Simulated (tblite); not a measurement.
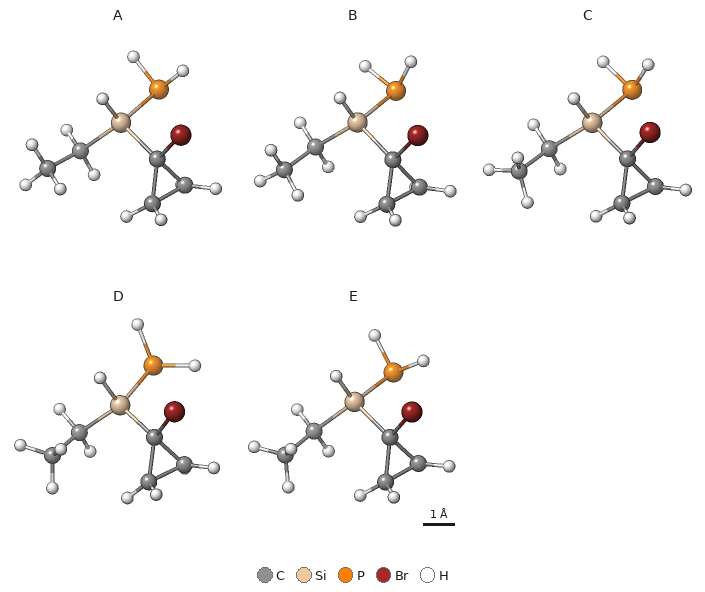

5 geometries from one relaxation of C5H12BrPSi, in shuffled order. The picture is a ball-and-stick view, seen at a tilt.

Level of theory: tblite 0.8.0, GFN2-xTB geometry optimisation, gas phase. 

Put them in the order of the run, from the start to the converged end.

Answer. D, E, C, B, A. They are steps 0, 53, 78, 106, 156, at +89.6 kJ/mol, +10.6 kJ/mol, +7.52 kJ/mol, +2.33 kJ/mol relative to the last. The atom that moves furthest after the best rigid fit is an H atom (1.35 Å). Largest moves by element: H 1.35 Å, Br 0.26 Å, C 0.26 Å, P 0.25 Å, Si 0.13 Å. Some distances before and after: H–P 1.469 → 1.382 Å, C–Si 1.833 → 1.904 Å, C–H 1.130 → 1.089 Å, C–Si 1.866 → 1.906 Å. Bond angles that change, for instance: H–P–H 107.8° → 92.8°, Si–P–H 107.6° → 95.1°, P–Si–H 105.8° → 117.3°. Among other motions, torsion angles change about C–C by about 55°. The energy falls by 89.6 kJ/mol in 156 geometry steps.

Time and hardware: the GFN2-xTB geometry optimisation behind this (20 atoms in its input) took 3.3 s on one thread of Arm Neoverse N1, with a peak memory of 0.18 GiB. The host was shared with other jobs.
